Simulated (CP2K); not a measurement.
# SiF4 (silicon tetrafluoride) at BLYP-D3(0)/x2c-SVPall (scZORA, dipole form LENGTH, ngrids 4)

Aim: the energy change on altering one bond length of SiF4 (silicon tetrafluoride) at BLYP-D3(0)/x2c-SVPall (scZORA, dipole form LENGTH, ngrids 4), from 2 runs. 

Program for the calculation: CP2K 2026.2.

## 1. The structure to begin with

The species is SiF4 (5 atoms), meant as a singlet with charge 0. SMILES: `F[Si](F)(F)F`. The coordinates come from a PBE0-D4/def2-TZVP relaxation.

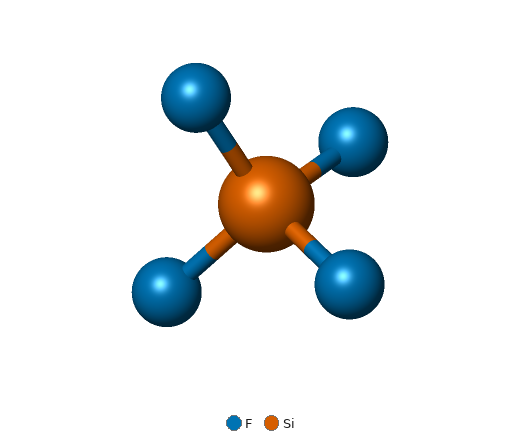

Viewed from a chosen angle; fluorine blue, silicon orange.

## 2. The vertical excitations at BLYP-D3(0)/x2c-SVPall (scZORA, dipole form LENGTH, ngrids 4)

mol.inp

```
&global
   project mol
   run_type ENERGY
   print_level MEDIUM
&end global

&force_eval
   method QS
   &dft
      basis_set_file_name ./x2c_svpall.basis
      potential_file_name POTENTIAL
      # Quickstep
      &qs
         method GAPW
         eps_default 1.0E-10
      &end qs
      # plane-wave cutoff in Ry
      &mgrid
         cutoff 250
         rel_cutoff 40
         ngrids 4
      &end mgrid
      # cluster boundary conditions
      &poisson
         periodic NONE
         poisson_solver WAVELET
      &end poisson
      # self-consistent field
      &scf
         scf_guess ATOMIC
         eps_scf 1.0E-07
         max_scf 80
         &diagonalization
            algorithm STANDARD
         &end diagonalization
         &mixing
            method DIRECT_P_MIXING
            alpha 0.4
         &end mixing
      &end scf
      # functional
      &xc
         &xc_functional BLYP
         &end xc_functional
         &vdw_potential
            potential_type PAIR_POTENTIAL
            &pair_potential
               type DFTD3
               parameter_file_name dftd3.dat
               reference_functional BLYP
               r_cutoff 15
            &end pair_potential
         &end vdw_potential
      &end xc
      &relativistic
         method ZORA
         zora_type scMP
         transformation ATOM
         potential FULL
      &end relativistic
      &print
         &moments
            periodic F
            reference COM
            max_moment 1
         &end moments
         &mo ON
            energies T
            occupation_numbers T
            ndigits 6
            &each
               qs_scf 0
            &end each
            add_last NUMERIC
         &end mo
         &hirshfeld OFF
         &end hirshfeld
      &end print
   &end dft
   # structure
   &subsys
      # vacuum box
      &cell
         abc 9.5 9.5 9.5
         periodic NONE
      &end cell
      &coord
         F      4.726185     3.869765     5.983750
         Si     4.582985     4.661695     4.645290
         F      3.535885     5.806115     4.827040
         F      4.105755     3.693885     3.516250
         F      5.964115     5.277015     4.254120
      &end coord
      &kind F
         basis_set x2c-SVPall
         potential ALL
      &end kind
      &kind Si
         basis_set x2c-SVPall
         potential ALL
      &end kind
   &end subsys
   &properties
      &tddfpt
         nstates 3
         max_iter 50
         convergence [eV] 1.0E-04
         &dipole_moments
            dipole_form LENGTH
         &end dipole_moments
      &end tddfpt
   &end properties
&end force_eval
```

Command:

```
OMP_NUM_THREADS=1 cp2k.psmp mol.inp > mol.out
```

Standard output, shortened:

```text
CP2K| version string:                                       CP2K version 2026.2
[...]
 GLOBAL| Method name                                                        CP2K
[...]
 GLOBAL| Run type                                                         ENERGY
[...]
 DFT| Spin restricted Kohn-Sham (RKS) calculation                            RKS
 DFT| Multiplicity                                                             1
[...]
 DFT| Charge                                                                   0
[...]
 FUNCTIONAL| BECKE88:
 FUNCTIONAL| LYP:
[...]
 QS| Method:                                                                GAPW
[...]
 QS| Density cutoff [a.u.]:                                                125.0
[...]
 QS| Relative density cutoff [a.u.]:                                        20.0
[...]
                             - Atoms:                                          5
[...]
                             - Spherical basis functions:                     74
[...]
 Number of electrons:                                                         50
[...]
     1 P_Mix/Diag. 0.40E+00    1.6     0.76799399      -690.1462413279 -6.90E+02
[...]
    13 DIIS/Diag.  0.36E-07    1.2     0.00000003      -689.6250731063 -2.27E-13
  *** SCF run converged in    13 steps ***
[...]
  Overlap energy of the core charge distribution:               0.00000032181449
  Self energy of the core charge distribution:               -543.91396598392032
  Core Hamiltonian energy:                                   -180.61222296415525
  Hartree energy:                                              64.76874451873751
  Exchange-correlation energy:                                -17.68061347754812
  Dispersion energy:                                           -0.00257263947327
[...]
                     Mulliken Population Analysis
 #  Atom  Element  Kind  Atomic population                           Net charge
       1     F        1          9.253905                             -0.253905
       2     Si       2         12.984375                              1.015625
       3     F        1          9.253906                             -0.253906
       4     F        1          9.253907                             -0.253907
       5     F        1          9.253907                             -0.253907
 # Total charge                             50.000000                 -0.000000
[...]
  Dipole moment [Debye]
    X= -0.6628454E-05 Y= -0.9845627E-05 Z= -0.2654280E-05  Total=      0.0000122
[...]
 TDDFPT|                               1        74        25        49        74
[...]
 TDDFPT|      1       9.98991  -4.6754E-05  2.6184E-05  5.0205E-05   1.31970E-09
 TDDFPT|      2       9.98992  -1.0449E-04  8.6616E-05  1.1538E-05   4.54092E-09
 TDDFPT|      3       9.99194  -9.1438E-05 -1.9363E-04 -3.8566E-03   3.65210E-06
[...]
 ENERGY| Total FORCE_EVAL ( QS ) energy [hartree]           -689.625073106261084
[...]
```

Wall time 29 s (1 thread of Intel Xeon Platinum 8259CL at 2.50GHz (Skylake/Cascade Lake), shared host); peak memory 0.68 GiB.

The roots found:

| excited state | energy (eV) | strength |
| --- | --- | --- |
| 1 | 9.990 | 0.0000 |
| 2 | 9.990 | 0.0000 |
| 3 | 9.992 | 0.0000 |

(Continued in part 2 of 2.)
